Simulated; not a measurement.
**Geometry relaxation, with input and output: CHN (charge +1)**

CHN (hydrogen isocyanide), charge +1, multiplicity 2, computed with HF/6-31G*, UHF.

The geometry was optimised with HF/6-31G*. Figures and captions count atoms from 1; the log counts them from 0 in places.

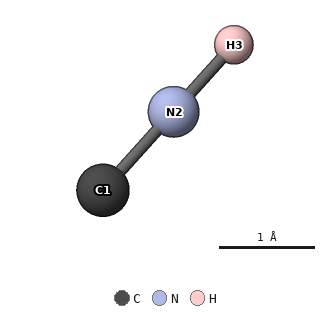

**Figure 1.** The input geometry (ball-and-stick view, seen at an oblique angle; atoms are numbered from 1 in the order of the input). Bond lengths as drawn: C–N 1.15 Å and H–N 0.99 Å.

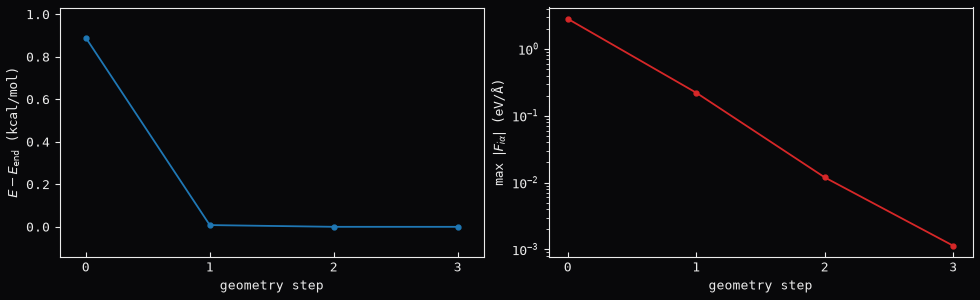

**Figure 2.** Progress of the relaxation, step by step (the first geometry is step 0 here and step 1 in the log). The largest move after the best rigid fit is that of N2, 0.015 Å. By element the largest moves are N 0.015 Å, H 0.009 Å, C 0.005 Å. Among the contacts that change: N2–H3 0.985 → 1.009 Å, C1–N2 1.154 → 1.134 Å. After 3 geometry steps the energy has fallen by 0.89 kcal/mol. Largest force component: 2.8 eV/Å at the start, 0.0011 eV/Å at the end. (Atoms are counted from 1 in the order of the input.)

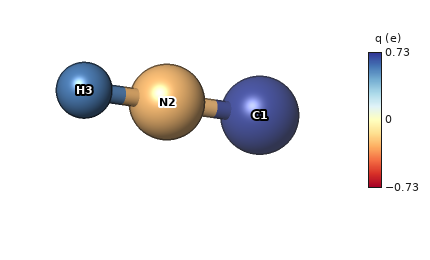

**Figure 3.** Mulliken charges, as the colour of each atom (ball-and-stick view, seen at a tilt; atoms are numbered from 1 in the order of the input). By element: C +0.70, N −0.25 and H +0.55 e.

The input and output of the run follow.

Input
```yaml
crystal:
  periodic: [false, false, false]
  atoms:
    - {symbol: C, position_ang: [-0.617751, 0.875444, -0.239322]}
    - {symbol: N, position_ang: [0.031871, -0.044790, 0.012374]}
    - {symbol: H, position_ang: [0.585880, -0.830653, 0.226949]}
basis:
  gaussian:
    orbitals: "6-31G*"
total_charge: 1
magnetization:
  spin_polarized: true
  initial_magnetization: 1
hamiltonian:
  xc: hf
relax: {}
```

Run as:
```bash
dft run run.yaml --threads 1 --pin off --max-ram 3480MiB --events-out events.jsonl --progress --plain --runs-dir runs
```

Output
```
The last accepted step is kept in runs//last_step.txt (removed where the run ends without a failure and the disk answers)
Functional definition: HF
  name "HF"
  exchange = exact_x
  correlation = 0
351 factors; integrals over basis functions are off by at most 2.0e-4 eV
mean field evaluation 1: about -2510.5712 eV, gradient 3.4e1 eV
mean field evaluation 2: about -2510.5707 eV, gradient 3.4e1 eV
mean field evaluation 4: about -2515.6054 eV, gradient 3.3e0 eV
mean field evaluation 8: about -2516.0318 eV, gradient 7.4e-1 eV
mean field evaluation 16: about -2514.2172 eV, gradient 5.4e0 eV
mean field -2516.06408398 eV, -92.4636496369 hartree, gradient 3.3e-5 eV, S^2 1.106899; 0 other end points of the search recorded, 0 dependent functions left out
the calculation of the forces begins
reference -2516.06408398 eV, -92.4636496369 hartree; 7, 6 occupied and 25, 26 virtual orbitals, 351 factors
relax step   1: F+E_penalty+E_count = -2516.06408398 eV  Δ(F+E_penalty+E_count) = +0.000e0 eV  max|allowed force component| = 2.825e0 eV/Å  Δτ_max = 0.0000 Å  (44 SCF iters, accepted)
these checks for a lower state are left out or cut short: starts, cluster_reference, orbital_swaps, neighbouring_geometries, increment
351 factors; integrals over basis functions are off by at most 2.1e-4 eV
mean field evaluation 32: about -2516.1023 eV, gradient 1.2e-5 eV
mean field -2516.10231690 eV, -92.4650546709 hartree, gradient 1.2e-5 eV, S^2 1.040093; 0 other end points of the search recorded, 0 dependent functions left out
the calculation of the forces begins
reference -2516.10231690 eV, -92.4650546709 hartree; 7, 6 occupied and 25, 26 virtual orbitals, 351 factors
relax step   2: F+E_penalty+E_count = -2516.10231690 eV  Δ(F+E_penalty+E_count) = -3.823e-2 eV  max|allowed force component| = 2.212e-1 eV/Å  Δτ_max = 0.0133 Å  (34 SCF iters, accepted)
these checks for a lower state are left out or cut short: starts, cluster_reference, orbital_swaps, neighbouring_geometries, increment
351 factors; integrals over basis functions are off by at most 2.1e-4 eV
mean field -2516.10267148 eV, -92.4650677012 hartree, gradient 1.7e-5 eV, S^2 1.037279; 0 other end points of the search recorded, 0 dependent functions left out
the calculation of the forces begins
reference -2516.10267148 eV, -92.4650677012 hartree; 7, 6 occupied and 25, 26 virtual orbitals, 351 factors
relax step   3: F+E_penalty+E_count = -2516.10267148 eV  Δ(F+E_penalty+E_count) = -3.546e-4 eV  max|allowed force component| = 1.196e-2 eV/Å  Δτ_max = 0.0019 Å  (31 SCF iters, accepted)
these checks for a lower state are left out or cut short: starts, cluster_reference, orbital_swaps, neighbouring_geometries, increment
351 factors; integrals over basis functions are off by at most 2.1e-4 eV
mean field -2516.10267448 eV, -92.4650678114 hartree, gradient 1.7e-5 eV, S^2 1.037714; 0 other end points of the search recorded, 0 dependent functions left out
the calculation of the forces begins
reference -2516.10267448 eV, -92.4650678114 hartree; 7, 6 occupied and 25, 26 virtual orbitals, 351 factors
relax step   4: F+E_penalty+E_count = -2516.10267448 eV  Δ(F+E_penalty+E_count) = -3.000e-6 eV  max|allowed force component| = 1.135e-3 eV/Å  Δτ_max = 0.0002 Å  (22 SCF iters, accepted)
351 factors; integrals over basis functions are off by at most 2.1e-4 eV
mean field evaluation 64: about -2514.0545 eV, gradient 4.9e0 eV
mean field -2516.10267448 eV, -92.4650678114 hartree, gradient 1.7e-5 eV, S^2 1.037714; 1 other end points of the search recorded, 0 dependent functions left out
the calculation of the forces begins
reference -2516.10267448 eV, -92.4650678114 hartree; 7, 6 occupied and 25, 26 virtual orbitals, 351 factors
Total energy: -2516.10267448 eV, -92.4650678114 hartree
Atom 0 at    -0.614716     0.871187    -0.238143 Å, force     0.000665     0.000032     0.000326 eV/Å
Atom 1 at     0.023536    -0.033064     0.009139 Å, force    -0.001135    -0.000459    -0.000586 eV/Å
Atom 2 at     0.591180    -0.838122     0.229005 Å, force     0.000470     0.000426     0.000259 eV/Å
Dipole moment:     0.040499    -0.057666     0.015670 e Å
```

Trajectory as extended XYZ (Å, eV, eV/Å), 4 frames, from step=1 to step=4
```
3
Properties=species:S:1:pos:R:3:forces:R:3 step=1 energy=-2516.06408
C    -0.6178    0.8754   -0.2393    1.2608  -1.7850   0.4886
N     0.0319   -0.0448    0.0124   -1.9949   2.8251  -0.7730
H     0.5859   -0.8307    0.2269    0.7341  -1.0401   0.2844
3
Properties=species:S:1:pos:R:3:forces:R:3 step=2 energy=-2516.10232
C    -0.6143    0.8706   -0.2380    0.0575  -0.0802   0.0223
N     0.0244   -0.0342    0.0095   -0.1578   0.2212  -0.0613
H     0.5900   -0.8364    0.2285    0.1003  -0.1410   0.0389
3
Properties=species:S:1:pos:R:3:forces:R:3 step=3 energy=-2516.10267
C    -0.6146    0.8710   -0.2381   -0.0077   0.0120  -0.0029
N     0.0236   -0.0331    0.0092   -0.0007  -0.0013  -0.0004
H     0.5910   -0.8379    0.2289    0.0083  -0.0106   0.0033
3
Properties=species:S:1:pos:R:3:forces:R:3 step=4 energy=-2516.10267
C    -0.6147    0.8712   -0.2381    0.0007   0.0000   0.0003
N     0.0235   -0.0331    0.0091   -0.0011  -0.0005  -0.0006
H     0.5912   -0.8381    0.2290    0.0005   0.0004   0.0003
```

Summary

```json
{"quantity": "outcome", "value": "converged"}
{"quantity": "total energy", "value": "−92.465068 hartree"}
{"quantity": "basis functions", "value": "32"}
{"quantity": "largest force", "value": "0.001 eV/Å"}
{"quantity": "⟨S²⟩", "value": "1.038"}
{"quantity": "SCF solution under orbital rotations", "value": "stable"}
{"quantity": "hardware", "value": "1 thread of Arm Neoverse V2, 24 GiB of memory available, shared host"}
{"quantity": "wall time", "value": "1.1 s"}
{"quantity": "peak memory", "value": "0.086 GiB"}
```

Remarks

⟨S²⟩ is 1.04 against 0.75 for a pure state: the solution is spin-contaminated.
